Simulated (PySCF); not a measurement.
# Two runs on Ge₂NH₇Se

System: Ge₂NH₇Se, SMILES [NH2][GeH2][Se][GeH3].
Method of the first run: TDDFT PBE/def2-SVPD, vertical, gas phase, core orbitals frozen in the response (PySCF 2.14.0).

The geometry comes from this level: PBE0-D3(BJ)/def2-SVP. Text and figures count atoms from 1; the logs count them from 0 in places.

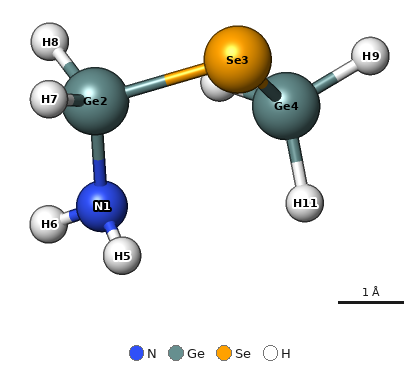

Figure 1. The structure as given in the input (ball-and-stick view, seen at a tilt; atoms are numbered from 1 in the order of the input). Sticks mark near contacts. Bond lengths as drawn: Ge–H 1.54 to 1.55 Å, Ge–N 1.83 Å, Ge–Se 2.35 to 2.37 Å and H–N 1.02 Å.

Input file, the first run:
```
{"job": {"kind": "uv", "xc": "PBE", "basis": "def2-SVPD", "ip": true}, "charge": 0, "multiplicity": 1}
N     -1.371194     0.345140     0.501566
Ge    -1.029329    -1.114980    -0.555493
Se     0.595023    -0.416172    -2.099007
Ge     1.837816     0.760491    -0.464865
H     -1.860553     1.110522     0.046096
H     -1.808724     0.143295     1.396673
H     -2.211933    -1.648315    -1.395157
H     -0.502633    -2.198193     0.403575
H      3.253713     0.883511    -1.060100
H      1.882483    -0.049833     0.840618
H      1.255676     2.160860    -0.223001
```

The first line tells a small driver script what to run in PySCF; the rest is the geometry in Å.

Launched with:
```bash
OMP_NUM_THREADS=1 python <driver script> task.json out
```

Hardware: 1 CPU thread, shared host.

Output (the first run):
```
coarse grid: 44592 points
cycle   1  E = -6612.5468854997  dE = -1.904e+00  |g| = 8.828e-01  |ddm| = 3.994e+00
cycle   2  E = -6612.2737768437  dE =  2.731e-01  |g| = 1.439e+00  |ddm| = 2.069e+00
cycle   3  E = -6612.6346682669  dE = -3.609e-01  |g| = 2.957e-01  |ddm| = 1.530e+00
cycle   4  E = -6612.6535764479  dE = -1.891e-02  |g| = 5.510e-02  |ddm| = 3.228e-01
cycle   5  E = -6612.6539640194  dE = -3.876e-04  |g| = 2.963e-02  |ddm| = 1.013e-01
cycle   6  E = -6612.6541750505  dE = -2.110e-04  |g| = 7.461e-03  |ddm| = 5.715e-02
cycle   7  E = -6612.6541963630  dE = -2.131e-05  |g| = 1.246e-03  |ddm| = 1.685e-02
cycle   8  E = -6612.6541968635  dE = -5.005e-07  |g| = 3.311e-04  |ddm| = 2.545e-03
final grid: 87752 points
cycle   9  E = -6612.6540714879  dE = -6.581e-08  |g| = 5.071e-04  |ddm| = 6.107e-03
cycle  10  E = -6612.6540713710  dE =  1.169e-07  |g| = 8.443e-04  |ddm| = 1.912e-03
cycle  11  E = -6612.6540715603  dE = -1.893e-07  |g| = 1.098e-04  |ddm| = 1.101e-03
cycle  12  E = -6612.6540715632  dE = -2.929e-09  |g| = 2.299e-05  |ddm| = 1.402e-04
cycle  13  E = -6612.6540715633  dE = -9.368e-11  |g| = 5.787e-06  |ddm| = 2.801e-05
converged SCF energy = -6612.6540715633

Static polarisability (au): isotropic 106.100, principal 87.878 104.568 125.856

Singlet excitations
state   eV       nm        f      main configurations
  1   4.5228    274.1   0.00447   H->L 0.98
  2   4.7625    260.3   0.01117   H->L+1 0.98
  3   5.0138    247.3   0.00330   H-1->L 0.99
  4   5.0666    244.7   0.02370   H->L+2 0.95
  5   5.3018    233.9   0.01401   H-1->L+1 0.92
  6   5.5184    224.7   0.00423   H->L+3 0.95
  7   5.6735    218.5   0.02420   H-1->L+2 0.96
  8   6.0988    203.3   0.00377   H->L+4 0.79, H-2->L 0.11, H-1->L+3 0.08
  9   6.1756    200.8   0.02247   H-1->L+3 0.80
 10   6.2031    199.9   0.00396   H->L+5 0.91

Triplet excitations (Tamm-Dancoff, eV): 4.1977 4.4221 4.8897 4.9120
Vertical ionisation energy (delta-SCF) = 8.5342 eV
Vertical electron affinity (delta-SCF) = -0.5960 eV
```

The input of the second run differs as follows (lines with − go, lines with + come):
```diff
-"xc": "PBE"
+"xc": "B3LYP"
```

What does this change do to the results?

The total energies belong to different methods, so their difference says nothing on which is more stable or more accurate. The HOMO goes from −5.65 to −6.52 eV. The LUMO goes from −1.27 to −0.74 eV. The lowest excitation goes from 4.52 to 4.76 eV. The strongest computed line goes from 5.67 to 6.25 eV (the strongest in each run, whichever transition that is). The functional changes from PBE to B3LYP. Exact exchange removes part of the self-interaction error of semilocal functionals, which pushes filled and empty levels apart. The SCF takes 11 iterations against 13.

Output (the second run):
```
coarse grid: 44592 points
cycle   1  E = -6613.7723844615  dE = -1.952e+00  |g| = 7.352e-01  |ddm| = 3.870e+00
cycle   2  E = -6613.6767486415  dE =  9.564e-02  |g| = 1.006e+00  |ddm| = 1.791e+00
cycle   3  E = -6613.8502203881  dE = -1.735e-01  |g| = 1.341e-01  |ddm| = 1.068e+00
cycle   4  E = -6613.8536470851  dE = -3.427e-03  |g| = 3.288e-02  |ddm| = 1.551e-01
cycle   5  E = -6613.8538257874  dE = -1.787e-04  |g| = 1.091e-02  |ddm| = 4.124e-02
cycle   6  E = -6613.8538476600  dE = -2.187e-05  |g| = 2.527e-03  |ddm| = 1.976e-02
cycle   7  E = -6613.8538497385  dE = -2.079e-06  |g| = 4.548e-04  |ddm| = 5.506e-03
final grid: 87752 points
cycle   8  E = -6613.8537421615  dE = -3.315e-08  |g| = 6.323e-04  |ddm| = 4.781e-03
cycle   9  E = -6613.8537420577  dE =  1.038e-07  |g| = 9.246e-04  |ddm| = 2.689e-03
cycle  10  E = -6613.8537422778  dE = -2.201e-07  |g| = 6.661e-05  |ddm| = 1.462e-03
cycle  11  E = -6613.8537422786  dE = -8.058e-10  |g| = 1.293e-05  |ddm| = 8.989e-05
converged SCF energy = -6613.8537422786

Static polarisability (au): isotropic 103.071, principal 85.736 101.807 121.668

Singlet excitations
state   eV       nm        f      main configurations
  1   4.7650    260.2   0.00372   H->L 0.90, H->L+1 0.09
  2   5.0380    246.1   0.01652   H->L+1 0.89
  3   5.5267    224.3   0.02281   H->L+2 0.94
  4   5.7922    214.1   0.00785   H-1->L 0.94
  5   5.9432    208.6   0.00352   H-1->L+1 0.47, H->L+3 0.47
  6   6.0206    205.9   0.01336   H->L+3 0.50, H-1->L+1 0.40
  7   6.2479    198.4   0.04412   H-1->L+2 0.84
  8   6.4997    190.8   0.00428   H->L+4 0.76, H-2->L 0.17
  9   6.6308    187.0   0.01857   H->L+5 0.37, H-2->L 0.26, H->L+6 0.22
 10   6.6852    185.5   0.02871   H->L+5 0.51, H-2->L 0.20, H->L+6 0.14

Triplet excitations (Tamm-Dancoff, eV): 4.4275 4.6601 5.3542 5.5589
Vertical ionisation energy (delta-SCF) = 8.6713 eV
```

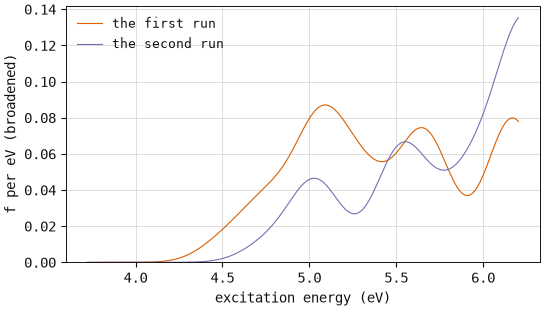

Figure 2. Absorption of the two runs from their computed states, each broadened by a Gaussian of 0.35 eV full width; the range ends where the shorter list of states ends.

The two runs side by side:

| quantity | the first run | the second run |
| --- | --- | --- |
| outcome | converged | converged |
| total energy (hartree) | −6612.654072 | −6613.853742 |
| HOMO (eV) | −5.65 | −6.52 |
| LUMO (eV) | −1.27 | −0.74 |
| dipole moment (D) | 2.13 | 2.15 |
| lowest excitation (eV) | 4.52 | 4.76 |
| SCF iterations | 13 | 11 |
| strongest computed line (eV) | 5.67 | 6.25 |
| basis functions | 193 | 193 |
| wall time (shared host) | 4 min | 2.9 min |

For both runs: Spin–orbit coupling is left out, which matters for the heavy atoms.

Hardware used for the timed runs behind this: one thread of Arm Neoverse N1. The machines were shared with other jobs.
